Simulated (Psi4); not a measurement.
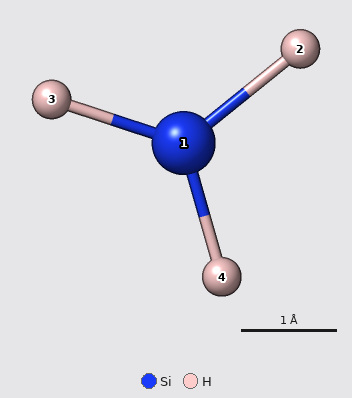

**Figure 1.** The structure (ball-and-stick view, seen on its broad side; atoms are numbered from 1 in the order of the input).

# Run report: SiH$_{3}$ (charge +1), single-point calculation

System: SiH$_{3}$, charge +1, SMILES [SiH3+].
Method: LCCSD/def2-TZVPPD, RHF (Psi4 1.11).

The atoms were displaced at random from an optimised geometry.

### The input (input.json)
```
{
 "schema_name": "qcschema_input",
 "schema_version": 1,
 "molecule": {
  "schema_name": "qcschema_molecule",
  "schema_version": 2,
  "symbols": ["Si", "H", "H", "H"],
  "geometry": [-0.0273878, -0.05418223, 0.06867643, 1.30718214, 1.50069766, 2.23788927, -0.21104461, -2.82753106, 0.10665425, -0.9023858, 1.53978097, -2.02123972],
  "molecular_charge": 1,
  "molecular_multiplicity": 1
 },
 "driver": "energy",
 "model": {
  "method": "lccsd",
  "basis": "def2-TZVPPD"
 },
 "keywords": {
  "scf_type": "pk"
 }
}
```

Hardware: 1 thread of AMD EPYC (Zen 3), 24 GiB of memory available, shared host.

Run as:
```bash
psi4 --qcschema input.json -n 1 --memory 1600MB
```

### What the program printed
```
Psi4 1.11 release

   => Loading Basis Set <=

    Name: DEF2-TZVPPD
    Role: ORBITAL
    Keyword: BASIS

         ---------------------------------------------------------
                                   SCF
                              RHF Reference
                        1 Threads,   1525 MiB Core
         ---------------------------------------------------------

  ==> Geometry <==

    Molecular point group: c1
    Full point group: C1

    Geometry (in Bohr), charge = 1, multiplicity = 1:

       Center              X                  Y                   Z               Mass
    ------------   -----------------  -----------------  -----------------  -----------------
         SI          -0.008970018456    -0.012207342317    -0.003812601792    27.976926534650
         H            1.325599921544     1.542672547683     2.165400238208     1.007825032230
         H           -0.192626828456    -2.785556172317     0.034165218208     1.007825032230
         H           -0.883968018456     1.581755857683    -2.093728751792     1.007825032230

  Running in c1 symmetry.

  Rotational constants: A =      5.24798  B =      4.62217  C =      2.45914 [cm^-1]
  Rotational constants: A = 157330.46205  B = 138569.08795  C =  73723.16791 [MHz]
  Nuclear repulsion =   15.391917006360464

  Charge       = 1
  Multiplicity = 1
  Electrons    = 16
  Nalpha       = 8
  Nbeta        = 8

  ==> Algorithm <==

  SCF Algorithm Type is PK.
  DIIS enabled.
  MOM disabled.
  Fractional occupation disabled.
  Guess Type is SAD.
  Energy threshold   = 1.00e-08
  Density threshold  = 1.00e-08
  Integral threshold = 1.00e-12

  ==> Primary Basis <==

  Basis Set: DEF2-TZVPPD
    Blend: DEF2-TZVPPD
    Number of shells: 37
    Number of basis functions: 99
    Number of Cartesian functions: 109
    Spherical Harmonics?: true
    Max angular momentum: 3

  ==> Integral Setup <==

  Using in-core PK algorithm.
   Calculation information:
      Number of atoms:                   4
      Number of AO shells:              37
      Number of primitives:             56
      Number of atomic orbitals:       109
      Number of basis functions:        99

      Integral cutoff                 1.00e-12
      Number of threads:                 1

  Performing in-core PK
  Using 24507450 doubles for integral storage.
  We computed 247395 shell quartets total.
  Whereas there are 247456 unique shell quartets.

  ==> DiskJK: Disk-Based J/K Matrices <==

    J tasked:                  Yes
    K tasked:                  Yes
    wK tasked:                  No
    Memory [MiB]:             1144
    Schwarz Cutoff:          1E-12

  Minimum eigenvalue in the overlap matrix is 3.2580056639E-04.
  Reciprocal condition number of the overlap matrix is 5.3419044658E-05.
    Using symmetric orthogonalization.

  ==> Pre-Iterations <==

  SCF Guess: Superposition of Atomic Densities via on-the-fly atomic UHF (no occupation information).

   -------------------------
    Irrep   Nso     Nmo
   -------------------------
     A         99      99
   -------------------------
    Total      99      99
   -------------------------

  ==> Iterations <==

                        Total Energy        Delta E     RMS |[F,P]|

   @RHF iter SAD:  -290.07204239467319   -2.90072e+02   0.00000e+00
   @RHF iter   1:  -290.31823539804418   -2.46193e-01   1.93497e-03 DIIS/ADIIS
   @RHF iter   2:  -290.35130476012495   -3.30694e-02   3.69698e-04 DIIS/ADIIS
   @RHF iter   3:  -290.35296639111823   -1.66163e-03   8.90612e-05 DIIS
   @RHF iter   4:  -290.35309294403237   -1.26553e-04   1.45677e-05 DIIS
   @RHF iter   5:  -290.35309637686481   -3.43283e-06   1.80488e-06 DIIS
   @RHF iter   6:  -290.35309641713832   -4.02735e-08   3.16900e-07 DIIS
   @RHF iter   7:  -290.35309641789382   -7.55506e-10   5.73633e-08 DIIS
   @RHF iter   8:  -290.35309641794311   -4.92832e-11   1.14087e-08 DIIS
   @RHF iter   9:  -290.35309641794669   -3.58114e-12   4.03577e-09 DIIS
  Energy and wave function converged.

  ==> Post-Iterations <==

    Orbital Energies [Eh]
    ---------------------

    Doubly Occupied:

       1A    -69.121757     2A     -6.466303     3A     -4.572961
       4A     -4.569620     5A     -4.569167     6A     -0.979357
       7A     -0.781468     8A     -0.750309

    Virtual:

       9A     -0.244089    10A     -0.112697    11A     -0.090568
      12A     -0.088677    13A     -0.071517    14A     -0.036056
      15A     -0.034415    16A     -0.017756    17A     -0.012610
      18A      0.041238    19A      0.063545    20A      0.074706
      21A      0.085951    22A      0.121877    23A      0.129119
      24A      0.131230    25A      0.133472    26A      0.156141
      27A      0.174260    28A      0.183339    29A      0.238670
      30A      0.240908    31A      0.255513    32A      0.320718
      33A      0.330879    34A      0.340010    35A      0.345184
      36A      0.405531    37A      0.490780    38A      0.594355
      39A      0.604308    40A      0.737466    41A      0.809064
      42A      0.816338    43A      0.825571    44A      0.883598
      45A      0.915393    46A      0.981135    47A      0.994045
      48A      1.001184    49A      1.037141    50A      1.058383
      51A      1.086439    52A      1.112926    53A      1.120949
      54A      1.215923    55A      1.250274    56A      1.266466
      57A      1.270039    58A      1.412299    59A      1.454642
      60A      1.498887    61A      1.549845    62A      1.643693
      63A      1.662536    64A      2.725548    65A      2.918140
      66A      2.978709    67A      3.180356    68A      3.269743
      69A      3.271281    70A      3.305977    71A      3.331400
      72A      3.347633    73A      3.478663    74A      3.526679
      75A      3.546269    76A      3.615020    77A      3.631890
      78A      3.714166    79A      3.861584    80A      3.871536
      81A      3.899083    82A      4.012770    83A      4.041616
      84A      4.051506    85A      4.085583    86A      4.124608
      87A      4.384466    88A      4.505914    89A      4.552777
      90A      4.621700    91A      4.666057    92A      4.673932
      93A      4.747262    94A      5.179014    95A      5.298444
      96A      6.288656    97A      6.942731    98A      7.062627
      99A     12.226223

    Final Occupation by Irrep:
              A
    DOCC [     8 ]
    NA   [     8 ]
    NB   [     8 ]

  @RHF Final Energy:  -290.35309641794669

   => Energetics <=

    Nuclear Repulsion Energy =             15.3919170063604636
    One-Electron Energy =                -427.8681402765192843
    Two-Electron Energy =                 122.1231268522121240
    Total Energy =                       -290.3530964179466878

Computation Completed

Properties will be evaluated at   0.000000,   0.000000,   0.000000 [a0]

Properties computed using the SCF density matrix

 Multipole Moments:

 ------------------------------------------------------------------------------------
     Multipole            Electronic (a.u.)      Nuclear  (a.u.)        Total (a.u.)
 ------------------------------------------------------------------------------------

 L = 1.  Multiply by 2.5417464519 to convert [e a0] to [Debye]
 Dipole X            :         -0.1583504            0.1234248           -0.0349256
 Dipole Y            :         -0.2290994            0.1679694           -0.0611299
 Dipole Z            :         -0.0510286            0.0524603            0.0014317
 Magnitude           :                                                    0.0704181

 ------------------------------------------------------------------------------------

	total time  =          2 seconds =       0.03 minutes
 MINTS: Wrapper to libmints.

   Calculation information:
      Number of threads:                 1
      Number of atoms:                   4
      Number of AO shells:              37
      Number of SO shells:              37
      Number of primitives:             56
      Number of atomic orbitals:       109
      Number of basis functions:        99

      Number of irreps:                  1
      Integral cutoff                 1.00e-12
      Number of functions per irrep: [  99 ]

 OEINTS: Overlap, kinetic, potential, dipole, and quadrupole integrals
         stored in file 35.

      Computing two-electron integrals...done
      Computed 11597208 non-zero two-electron integrals.
        Stored in file 33.

        ==> Transform all two-electron integrals <==

	Presorting SO-basis two-electron integrals.
	Sorting File: SO Ints (nn|nn) nbuckets = 1
	Constructing frozen core operators
	Starting first half-transformation.
	Sorting half-transformed integrals.
	First half integral transformation complete.
	Starting second half-transformation.
	Two-electron integral transformation complete.

	total time  =          5 seconds =       0.08 minutes

        **********************************************************
        *                                                        *
        *                   CCSD Integral Sort                   *
        *                                                        *
        **********************************************************

        CC integral sort will use                    802.12 mb

        Number of (ab|cd) temporary files:                2
        Number of (ab|ci) temporary files:                3
        Starting temporary file number:                 270

        Initial sort........done.

        Sort (IJ|KL)........done.
        Sort (IJ|KA) 1/2....done.
        Sort (IJ|KA) 2/2....done.
        Sort (IA|JB)........done.
        Sort (IJ|AB)........done.
        Sort (IA|BC) 1/3....done.
        Sort (IA|BC) 2/3....done.
        Sort (IA|BC) 3/3....done.
        Sort (AB|CD) 1/2....done.
        Sort (AB|CD) 2/2....done.

	total time  =          5 seconds =       0.08 minutes

        *******************************************************
        *                                                     *
        *                       CEPA(0)                       *
        *        Coupled Electron Pair Approximation          *
        *                  (Linearized CCSD)                  *
        *                                                     *
        *                                                     *
        *******************************************************

  ==> Input parameters <==

        Freeze core orbitals?                  no
        Use frozen natural orbitals?           no
        r_convergence:                  1.000e-07
        e_convergence:                  1.000e-06
        Number of DIIS vectors:                 8
        Number of frozen core orbitals:         0
        Number of active occupied orbitals:     8
        Number of active virtual orbitals:     91
        Number of frozen virtual orbitals:      0

  ==> Memory <==

        available memory =                           1525.88 mb
        minimum memory requirements for QCISD =        12.28 mb
        (T) algorithm:                                  8.47 mb (low-memory)
        memory requirements for QCISD(T) =              8.47 mb

  ==> Define tiling <==

        v(ab,cd) diagrams will be evaluated in   1 blocks.
        v(ab,ci) diagrams will be evaluated in   1 blocks over ov2.
        v(ab,ci) diagrams will be evaluated in   1 blocks over ov.

  Allocate cpu memory (   145.97 mb).....done.
  Initialize cpu memory..................done.

  Begin CEPA(0) iterations

   Iter  DIIS          Energy       d(Energy)          |d(T)|     time
      0   0 1   -0.2525956893   -0.2525956893    0.2131155406        0
      1   1 1   -0.2728695396   -0.0202738503    0.0525562547        0
      2   2 1   -0.2820375068   -0.0091679673    0.0213578599        1
      3   3 1   -0.2836357229   -0.0015982161    0.0049427076        0
      4   4 1   -0.2837240231   -0.0000883003    0.0019090335        0
      5   5 1   -0.2837382231   -0.0000142000    0.0005826348        0
      6   6 1   -0.2837395463   -0.0000013232    0.0001626289        1
      7   7 1   -0.2837396385   -0.0000000922    0.0000489177        0
      8   8 1   -0.2837396469   -0.0000000084    0.0000164395        0
      9   8 2   -0.2837396479   -0.0000000010    0.0000072725        1
     10   8 3   -0.2837396481   -0.0000000002    0.0000039538        0
     11   8 4   -0.2837396481   -0.0000000001    0.0000021439        0
     12   8 5   -0.2837396482   -0.0000000000    0.0000009538        0
     13   8 6   -0.2837396482   -0.0000000000    0.0000003122        1
     14   8 7   -0.2837396482   -0.0000000000    0.0000001137        0
     15   8 8   -0.2837396482   -0.0000000000    0.0000000434        0

  CEPA(0) iterations converged!

  CEPA(0) variational energy:      -0.283739648171
  CEPA(0) transition energy:       -0.283739649400

        OS SCS-MP2 correlation energy:          -0.240686030974
        SS SCS-MP2 correlation energy:          -0.017341332270
        SCS-MP2 correlation energy:             -0.258027363245
      * SCS-MP2 total energy:                 -290.611123781192

        OS MP2 correlation energy:              -0.200571692479
        SS MP2 correlation energy:              -0.052023996811
        MP2 correlation energy:                 -0.252595689290
      * MP2 total energy:                     -290.605692107236

        OS CEPA(0) correlation energy:          -0.231120513874
        SS CEPA(0) correlation energy:          -0.052619135526
        CEPA(0) correlation energy:             -0.283739648171
      * CEPA(0) total energy:                 -290.636836066118

  Total time for CEPA(0) iterations:       3.16 s (user)
                                        1.06 s (system)
                                           4 s (total)

  Time per iteration:                   0.21 s (user)
                                        0.07 s (system)
                                        0.27 s (total)

	total time  =          5 seconds =       0.08 minutes

    Psi4 run time: 0:00:18.43
```

### File result.json
```
{
 "driver": "energy",
 "model": {
  "method": "lccsd",
  "basis": "def2-TZVPPD"
 },
 "success": true,
 "return_result": -290.63683606611806,
 "properties": {
  "calcinfo_nbasis": 99,
  "calcinfo_nmo": 99,
  "calcinfo_nalpha": 8,
  "calcinfo_nbeta": 8,
  "calcinfo_natom": 4,
  "nuclear_repulsion_energy": 15.391917006360464,
  "return_energy": -290.63683606611806,
  "scf_one_electron_energy": -427.8681402765193,
  "scf_two_electron_energy": 122.12312685221212,
  "scf_dipole_moment": [-0.03492559496180153, -0.061129920705011276, 0.0014316692967420164],
  "scf_total_energy": -290.3530964179467,
  "scf_iterations": 9,
  "mp2_same_spin_correlation_energy": -0.05202399681093848,
  "mp2_opposite_spin_correlation_energy": -0.2005716924787342,
  "mp2_singles_energy": 0.0,
  "mp2_doubles_energy": -0.2525956892896727,
  "mp2_correlation_energy": -0.2525956892896727,
  "mp2_total_energy": -290.60569210723634
 }
}
```

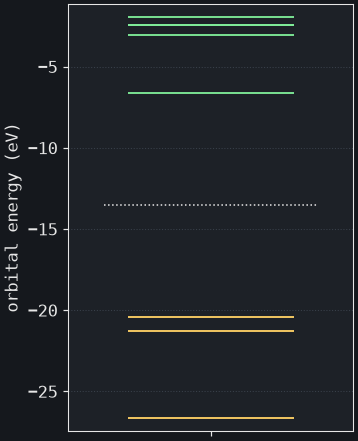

**Figure 2.** Orbital energies near the frontier (SCF reference); the dotted line parts filled from empty levels, and levels within 0.02 eV of each other stand side by side. Highest filled −20.42 eV, lowest empty −6.64 eV, 13.78 eV apart.

### Summary

| quantity | value |
| --- | --- |
| outcome | converged |
| total energy | −290.636836 hartree |
| SCF energy | −290.353096 hartree |
| MP2 energy | −290.605692 hartree |
| correlation energy | −0.283740 hartree |
| basis functions | 99 |
| HOMO of the SCF reference | −20.42 eV |
| LUMO of the SCF reference | −6.64 eV |
| wall time | 20 s |
| peak memory | 0.92 GiB |
